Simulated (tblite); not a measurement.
**Geometry relaxation of C₅H₁₂AlNSi (part 1 of 4)**

System: C₅H₁₂AlNSi.
Method: GFN2-xTB geometry optimisation, gas phase (tblite 0.8.0).

It belongs to a series of runs on one base structure; here: constitutional isomer.

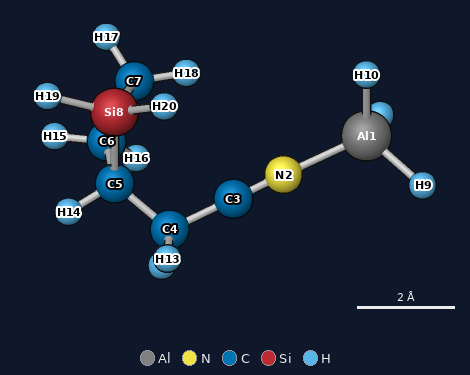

The structure as given in the input (ball-and-stick view, seen on its broad side; atoms are numbered from 1 in the order of the input). Sticks mark near contacts. Bond lengths as drawn: Al–H 1.59 to 1.60 Å, Al–N 1.90 Å, C–C 1.46 to 1.52 Å, C–H 1.09 to 1.13 Å, C–N 1.15 Å, C–Si 1.83 to 1.85 Å and H–Si 1.46 to 1.50 Å.

Input
```
{"job": {"kind": "relax", "xc": "GFN2-xTB", "basis": "xTB"}, "charge": 0, "multiplicity": 1}
Al     3.588600     0.730600     0.254600
N      1.997900    -0.270000     0.008900
C      1.040600    -0.901100    -0.106100
C     -0.177100    -1.691700    -0.289800
C     -1.429000    -0.919600    -0.148000
C     -1.665100     0.224500    -1.118200
C     -1.298000     1.311700    -0.145600
Si    -1.685200     0.194000     1.278600
H      4.855400    -0.222800     0.499000
H      3.370200     1.681200     1.504300
H      3.869900     1.584600    -1.070000
H     -0.200500    -2.205000    -1.278900
H     -0.179300    -2.528500     0.463100
H     -2.298100    -1.628600    -0.246800
H     -2.732300     0.266900    -1.427600
H     -0.975600     0.196600    -1.961400
H     -1.983400     2.184800    -0.196000
H     -0.255800     1.634200    -0.116000
H     -3.119200     0.215200     1.708700
H     -0.729300     0.153500     2.384300
```

The first line tells a small driver script what to run in tblite; the rest is the geometry in Å.

Hardware: 1 CPU thread, shared host.

Run as:
```bash
OMP_NUM_THREADS=1 python <driver script> task.json out
```

What the program printed
```
step      E/eV     max force
  0    -611.70385    3.518
  1    -612.13123    1.680
  2    -612.28287    0.975
  3    -612.39193    2.958
  4    -612.39976    3.694
  5    -612.46743    0.299
  6    -612.47968    0.303
  7    -612.50217    0.345
  8    -612.51234    0.278
  9    -612.52590    0.225
 10    -612.53371    0.240
 11    -612.54254    0.221
 12    -612.55270    0.245
 13    -612.56374    0.249
 14    -612.57151    0.169
 15    -612.57613    0.133
 16    -612.57915    0.128
 17    -612.58179    0.146
 18    -612.58410    0.131
 19    -612.58588    0.083
 20    -612.58726    0.093
 21    -612.58854    0.088
 22    -612.58989    0.099
 23    -612.59143    0.088
 24    -612.59319    0.126
 25    -612.59513    0.129
 26    -612.59719    0.109
 27    -612.59935    0.104
 28    -612.60148    0.092
 29    -612.60333    0.095
 30    -612.60488    0.095
 31    -612.60637    0.094
 32    -612.60798    0.091
 33    -612.60970    0.086
 34    -612.61137    0.082
 35    -612.61291    0.098
 36    -612.61446    0.129
 37    -612.61594    0.116
 38    -612.61702    0.069
 39    -612.61765    0.058
 40    -612.61810    0.077
 41    -612.61854    0.077
 42    -612.61893    0.052
 43    -612.61922    0.039
 44    -612.61947    0.053
 45    -612.61977    0.062
 46    -612.62011    0.048
 47    -612.62040    0.038
 48    -612.62064    0.036
 49    -612.62090    0.043
 50    -612.62124    0.052
 51    -612.62163    0.042
 52    -612.62195    0.041
 53    -612.62217    0.038
 54    -612.62240    0.035
 55    -612.62271    0.048
 56    -612.62315    0.063
 57    -612.62371    0.065
 58    -612.62439    0.078
 59    -612.62527    0.079
 60    -612.62653    0.094
 61    -612.62838    0.156
 62    -612.63093    0.189
 63    -612.63393    0.155
 64    -612.63690    0.137
 65    -612.63942    0.225
 66    -612.63527    0.691
 67    -612.64335    0.142
 68    -612.64516    0.118
 69    -612.64991    0.164
 70    -612.65099    0.181
 71    -612.65260    0.082
 72    -612.65389    0.098
 73    -612.65530    0.108
 74    -612.65653    0.125
 75    -612.65754    0.094
 76    -612.65829    0.071
 77    -612.65913    0.076
 78    -612.66009    0.084
 79    -612.66103    0.072
 80    -612.66176    0.053
 81    -612.66238    0.065
 82    -612.66303    0.063
 83    -612.66390    0.076
 84    -612.66506    0.104
 85    -612.66643    0.109
 86    -612.66763    0.076
 87    -612.66839    0.052
 88    -612.66892    0.060
 89    -612.66953    0.064
 90    -612.67037    0.065
 91    -612.67140    0.081
 92    -612.67237    0.094
 93    -612.67310    0.096
 94    -612.67365    0.070
 95    -612.67406    0.048
 96    -612.67445    0.078
 97    -612.67496    0.105
 98    -612.67573    0.130
 99    -612.67684    0.133
100    -612.67821    0.103
101    -612.67961    0.095
102    -612.68099    0.102
103    -612.68258    0.168
104    -612.68471    0.187
105    -612.68745    0.149
106    -612.69024    0.116
107    -612.69243    0.083
108    -612.69437    0.291
109    -612.69661    0.090
110    -612.69803    0.241
111    -612.70002    0.160
112    -612.70225    0.161
113    -612.70346    0.073
114    -612.70490    0.091
115    -612.70632    0.081
116    -612.70735    0.068
117    -612.70806    0.060
118    -612.70859    0.062
119    -612.70907    0.050
120    -612.70949    0.050
121    -612.70995    0.049
122    -612.71055    0.079
123    -612.71133    0.070
124    -612.71221    0.063
125    -612.71310    0.077
126    -612.71405    0.080
127    -612.71515    0.096
128    -612.71631    0.085
129    -612.71729    0.058
130    -612.71809    0.056
131    -612.71882    0.063
132    -612.71953    0.061
133    -612.72016    0.049
134    -612.72071    0.046
135    -612.72124    0.052
136    -612.72186    0.062
137    -612.72269    0.068
138    -612.72377    0.078
139    -612.72512    0.074
140    -612.72671    0.117
141    -612.72854    0.166
142    -612.73036    0.161
143    -612.73208    0.102
144    -612.73331    0.069
145    -612.73421    0.086
146    -612.73481    0.063
147    -612.73531    0.045
148    -612.73571    0.045
149    -612.73610    0.041
150    -612.73642    0.038
151    -612.73666    0.038
152    -612.73684    0.034
153    -612.73701    0.030
154    -612.73718    0.027
155    -612.73735    0.027
156    -612.73749    0.034
157    -612.73762    0.036
158    -612.73777    0.030
159    -612.73794    0.027
160    -612.73816    0.041
161    -612.73840    0.060
162    -612.73866    0.051
163    -612.73895    0.036
164    -612.73931    0.041
165    -612.73978    0.055
166    -612.74035    0.079
167    -612.74085    0.066
168    -612.74115    0.032
169    -612.74129    0.026
170    -612.74138    0.022
171    -612.74147    0.029
172    -612.74154    0.025
173    -612.74158    0.014
174    -612.74161    0.011
175    -612.74164    0.012
176    -612.74168    0.014
177    -612.74171    0.013
178    -612.74175    0.013
179    -612.74178    0.014
180    -612.74182    0.014
181    -612.74187    0.019
182    -612.74193    0.017
183    -612.74199    0.014
184    -612.74203    0.012
185    -612.74207    0.014
186    -612.74210    0.013
187    -612.74213    0.010
188    -612.74216    0.010
189    -612.74218    0.011
190    -612.74221    0.015
191    -612.74225    0.014
192    -612.74231    0.018
193    -612.74237    0.018
194    -612.74242    0.014
195    -612.74247    0.017
196    -612.74251    0.015
197    -612.74256    0.017
198    -612.74260    0.017
199    -612.74265    0.016
200    -612.74269    0.015
201    -612.74274    0.015
202    -612.74279    0.014
203    -612.74285    0.020
204    -612.74290    0.024
205    -612.74294    0.019
206    -612.74296    0.009
```

Trajectory as extended XYZ (Å, eV, eV/Å), 40 of the 207 frames kept, from step=0 to step=206
```
20
Properties=species:S:1:pos:R:3:forces:R:3 step=0 energy=-611.70385
Al    3.5886    0.7306    0.2546    2.1450   1.2810   0.1670
N     1.9979   -0.2700    0.0089   -0.9040  -0.5800  -0.0820
C     1.0406   -0.9011   -0.1061   -0.8270  -0.6990  -0.3800
C    -0.1771   -1.6917   -0.2898    1.5930  -1.1510   0.0380
C    -1.4290   -0.9196   -0.1480   -2.6170  -2.1330  -0.9890
C    -1.6651    0.2245   -1.1182    0.5340  -0.0990  -0.7040
C    -1.2980    1.3117   -0.1456   -0.9160   2.5280   0.3530
Si   -1.6852    0.1940    1.2786   -0.5920   0.8490   3.0420
H     4.8554   -0.2228    0.4990   -0.5930  -0.3010  -0.0480
H     3.3702    1.6812    1.5043   -0.5290  -0.2950  -0.0350
H     3.8699    1.5846   -1.0700   -0.5490  -0.3300  -0.0070
H    -0.2005   -2.2050   -1.2789    0.5450   0.4160   0.3240
H    -0.1793   -2.5285    0.4631    0.2580   0.6960  -0.3880
H    -2.2981   -1.6286   -0.2468    0.8670  -0.0190  -0.0220
H    -2.7323    0.2669   -1.4276    0.8930   0.0660   0.0000
H    -0.9756    0.1966   -1.9614   -0.3640  -0.0270  -0.3940
H    -1.9834    2.1848   -0.1960    0.8120  -0.1130  -0.2450
H    -0.2558    1.6342   -0.1160   -0.2190   0.1000  -0.5110
H    -3.1192    0.2152    1.7087    0.5720  -0.0680  -0.1070
H    -0.7293    0.1535    2.3843   -0.1110  -0.1200  -0.0130
20
Properties=species:S:1:pos:R:3:forces:R:3 step=5 energy=-612.46743
Al    3.7299    0.8197    0.2671   -0.2170  -0.0710   0.0260
N     1.9538   -0.2982    0.0059    0.1760   0.0760  -0.0020
C     1.0067   -0.9347   -0.1315    0.0160   0.1580   0.0490
C    -0.1707   -1.7275   -0.2918   -0.0770   0.1000   0.0510
C    -1.4984   -0.9667   -0.1466    0.0210  -0.0050   0.0940
C    -1.6331    0.2299   -1.1072   -0.0730  -0.0520   0.0530
C    -1.3333    1.3685   -0.1111   -0.0010   0.0330  -0.1750
Si   -1.6992    0.2329    1.3620    0.1490  -0.1730  -0.1930
H     4.8126   -0.2639    0.4975    0.0110  -0.2770   0.0300
H     3.3178    1.6600    1.5102   -0.1940   0.0090   0.1160
H     3.8201    1.5632   -1.0866   -0.1400   0.0530  -0.2430
H    -0.1397   -2.1896   -1.2815    0.1270  -0.0600  -0.0880
H    -0.1464   -2.5128    0.4638    0.1100  -0.1530   0.0670
H    -2.2986   -1.7019   -0.2712    0.1330  -0.0060  -0.0940
H    -2.6671    0.2814   -1.4424   -0.0320   0.1090  -0.1020
H    -0.9951    0.1963   -1.9968    0.0080   0.0210   0.2290
H    -1.9576    2.2476   -0.2306    0.1170   0.1120  -0.1410
H    -0.2842    1.6552   -0.1581   -0.0590   0.1620  -0.0360
H    -3.1093    0.2124    1.7246   -0.0720   0.0250   0.2170
H    -0.7134    0.1390    2.4212   -0.0030  -0.0620   0.1430
20
Properties=species:S:1:pos:R:3:forces:R:3 step=11 energy=-612.54254
Al    3.6951    0.8043    0.2613   -0.0530  -0.0070   0.0050
N     1.9748   -0.2871    0.0018    0.1380   0.1570   0.0300
C     1.0118   -0.9008   -0.1163   -0.0290  -0.1090  -0.0170
C    -0.1475   -1.7184   -0.2832   -0.1540   0.1480   0.0180
C    -1.4933   -0.9749   -0.1473   -0.0090   0.1010   0.1020
C    -1.6433    0.2309   -1.0998    0.1230   0.0050  -0.0070
C    -1.3390    1.3831   -0.1184    0.0320  -0.0030  -0.0790
Si   -1.6878    0.2295    1.3620    0.0980   0.0080  -0.1440
H     4.7718   -0.3374    0.5012   -0.2080   0.0630  -0.0390
H     3.2427    1.6446    1.5312   -0.0410  -0.1260  -0.1440
H     3.7556    1.5556   -1.1341   -0.0870  -0.1140   0.1300
H    -0.0887   -2.1827   -1.2730    0.0700   0.0290  -0.0860
H    -0.1027   -2.5220    0.4586    0.0370   0.0370   0.0570
H    -2.2723   -1.7260   -0.2992    0.0530   0.0390   0.0240
H    -2.6684    0.3068   -1.4707    0.1230  -0.0640   0.0480
H    -0.9735    0.1942   -1.9568    0.0400   0.0230  -0.0840
H    -1.9327    2.2797   -0.2803   -0.1070  -0.0770   0.0610
H    -0.2970    1.6989   -0.1829    0.0090  -0.0920   0.0330
H    -3.0819    0.2198    1.7920   -0.0490   0.0160   0.0940
H    -0.7288    0.1126    2.4510    0.0130  -0.0330  -0.0040
20
Properties=species:S:1:pos:R:3:forces:R:3 step=16 energy=-612.57915
Al    3.6531    0.7879    0.2561   -0.0210  -0.0030  -0.0090
N     1.9851   -0.2626    0.0026   -0.0630  -0.0140   0.0060
C     1.0273   -0.8861   -0.1069   -0.0420   0.0540  -0.0130
C    -0.1351   -1.6951   -0.2773    0.0960  -0.0840  -0.0050
C    -1.4806   -0.9621   -0.1438    0.0770  -0.0420  -0.0520
C    -1.6179    0.2328   -1.1068    0.0290  -0.0060  -0.0240
C    -1.3337    1.3898   -0.1325    0.0080  -0.0170   0.0860
Si   -1.6767    0.2415    1.3552   -0.0310   0.0040   0.0870
H     4.6855   -0.3646    0.4916   -0.0070  -0.0680  -0.0030
H     3.1830    1.6014    1.5056   -0.0640   0.0440   0.0720
H     3.6910    1.5185   -1.1259   -0.0240   0.0210  -0.0640
H    -0.0487   -2.1556   -1.2715   -0.0510   0.0460   0.0050
H    -0.0727   -2.5016    0.4617   -0.0440   0.0200   0.0370
H    -2.2473   -1.7224   -0.3034   -0.0230   0.0430   0.0370
H    -2.6397    0.3002   -1.4769    0.0060  -0.0420  -0.0600
H    -0.9429    0.1967   -1.9604    0.0280   0.0010  -0.0550
H    -1.9508    2.2711   -0.2908    0.0080  -0.0320   0.0280
H    -0.2922    1.7026   -0.1882    0.0090   0.0430   0.0220
H    -3.0562    0.2308    1.8517    0.0350   0.0260  -0.0470
H    -0.7355    0.0873    2.4567    0.0730   0.0060  -0.0480
20
Properties=species:S:1:pos:R:3:forces:R:3 step=21 energy=-612.58854
Al    3.6355    0.7859    0.2548   -0.0150   0.0370   0.0300
N     1.9766   -0.2498    0.0056   -0.0380   0.0280  -0.0020
C     1.0224   -0.8765   -0.1071    0.0150  -0.0400   0.0110
C    -0.1265   -1.6997   -0.2758   -0.0550   0.0200   0.0020
C    -1.4666   -0.9606   -0.1457   -0.0480   0.0070   0.0170
C    -1.6004    0.2324   -1.1125   -0.0040  -0.0180   0.0160
C    -1.3286    1.3858   -0.1254    0.0040   0.0070  -0.0800
Si   -1.6695    0.2389    1.3609    0.0480  -0.0280  -0.0390
H     4.6548   -0.3885    0.4869   -0.0310   0.0070  -0.0070
H     3.1491    1.5990    1.5139    0.0050  -0.0030  -0.0230
H     3.6656    1.5123   -1.1377    0.0000   0.0040   0.0100
H    -0.0480   -2.1443   -1.2759   -0.0040  -0.0640   0.0270
H    -0.0729   -2.4960    0.4738    0.0110  -0.0240  -0.0390
H    -2.2440   -1.7108   -0.2953   -0.0110  -0.0150  -0.0130
H    -2.6214    0.2860   -1.4925    0.0400   0.0200  -0.0050
H    -0.9265    0.2002   -1.9712    0.0240   0.0110   0.0840
H    -1.9551    2.2590   -0.2827   -0.0180   0.0210   0.0190
H    -0.2916    1.7141   -0.1799    0.0040   0.0200   0.0240
H    -3.0464    0.2414    1.8568    0.0080   0.0050  -0.0190
H    -0.7117    0.0819    2.4460    0.0640   0.0040  -0.0130
20
Properties=species:S:1:pos:R:3:forces:R:3 step=26 energy=-612.59719
Al    3.6103    0.7966    0.2595   -0.0340  -0.0440  -0.0440
N     1.9456   -0.2229    0.0085   -0.0070  -0.0070   0.0050
C     1.0154   -0.8841   -0.1041   -0.0660   0.0340  -0.0360
C    -0.1331   -1.7073   -0.2743    0.0280  -0.0860  -0.0040
C    -1.4690   -0.9633   -0.1454    0.0410  -0.0140   0.0040
C    -1.5832    0.2309   -1.1118    0.0230   0.0410   0.0080
C    -1.3227    1.3878   -0.1270   -0.0110   0.0230   0.1060
Si   -1.6423    0.2345    1.3588   -0.0040   0.0390   0.0290
H     4.6064   -0.4060    0.4796   -0.0330   0.0560   0.0110
H     3.1169    1.6024    1.5178    0.0320   0.0220  -0.0070
H     3.6418    1.5111   -1.1424    0.0170   0.0190   0.0530
H    -0.0547   -2.1662   -1.2661    0.0010  -0.0180  -0.0620
H    -0.0726   -2.5057    0.4692   -0.0310  -0.0600   0.0750
H    -2.2525   -1.7080   -0.2933    0.0040   0.0140  -0.0210
H    -2.5924    0.2827   -1.5173   -0.0060   0.0560  -0.0150
H    -0.8862    0.2038   -1.9481    0.0530  -0.0370  -0.0170
H    -1.9657    2.2525   -0.2674   -0.0020  -0.0100  -0.0290
H    -0.2914    1.7376   -0.1652   -0.0220  -0.0110  -0.0770
H    -3.0218    0.2545    1.8465    0.0260  -0.0150   0.0450
H    -0.6539    0.0799    2.4196   -0.0100  -0.0020  -0.0240
20
Properties=species:S:1:pos:R:3:forces:R:3 step=32 energy=-612.60798
Al    3.5601    0.8002    0.2560   -0.0050   0.0570   0.0500
N     1.8896   -0.1957    0.0097   -0.0590  -0.0450  -0.0340
C     0.9890   -0.8956   -0.1125    0.0460  -0.0290   0.0160
C    -0.1426   -1.7428   -0.2750    0.0360  -0.0050  -0.0080
C    -1.4625   -0.9652   -0.1442    0.0190  -0.0500  -0.0430
C    -1.5492    0.2371   -1.1078    0.0060  -0.0560  -0.0280
C    -1.3162    1.3936   -0.1162    0.0280   0.0060  -0.0510
Si   -1.6089    0.2325    1.3630   -0.0240   0.0190   0.0140
H     4.5339   -0.4096    0.4768    0.0130  -0.0290   0.0140
H     3.0923    1.6169    1.5177    0.0150   0.0100  -0.0110
H     3.6197    1.5233   -1.1315    0.0020   0.0370  -0.0280
H    -0.0623   -2.2043   -1.2693   -0.0450   0.0030   0.0740
H    -0.0834   -2.5341    0.4824   -0.0370   0.0520  -0.0640
H    -2.2592   -1.6927   -0.2994   -0.0580   0.0170  -0.0040
H    -2.5423    0.3016   -1.5501    0.0060  -0.0130  -0.0190
H    -0.8193    0.1989   -1.9165    0.0080   0.0220  -0.0140
H    -1.9810    2.2406   -0.2584   -0.0270   0.0030  -0.0070
H    -0.2977    1.7682   -0.1767    0.0590   0.0380   0.0150
H    -2.9818    0.2621    1.8653    0.0230  -0.0280   0.0830
H    -0.5833    0.0758    2.3835   -0.0080  -0.0100   0.0440
```

The GFN2-xTB geometry optimisation behind this (20 atoms in its input) took 3.3 s (wall time) on one thread of Arm Neoverse N1, with a peak memory of 0.18 GiB. The machine was shared with other jobs, which can slow a run.
